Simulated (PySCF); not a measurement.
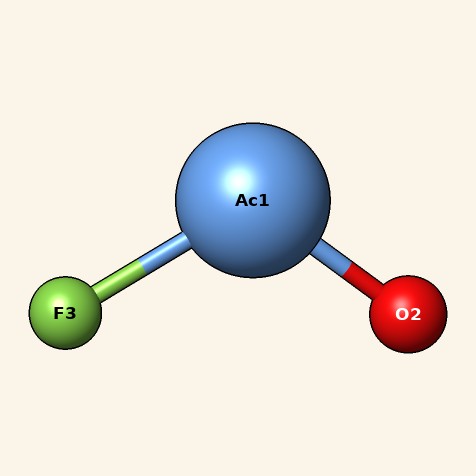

Every bond is drawn as one stick. The species is neutral and a spin singlet. Computed geometry: PBE0/RSC97/def2-SVP with core potentials optimisation. Level of theory: PBE0/RSC97/def2-SVP, core potentials on Ac (PySCF 2.14.0).

List the Mayer bond orders of Ac1–O2, Ac1–F3.

| bond | Mayer order | length (Å) |
| --- | --- | --- |
| Ac1–O2 | 2.33 | 1.965 |
| Ac1–F3 | 0.99 | 2.200 |

The search tried a few shapes and spins; others may lie lower.

Run time: the PySCF run behind this (3 atoms in its input) took 48 s (wall time) on 4 threads (processor not recorded).
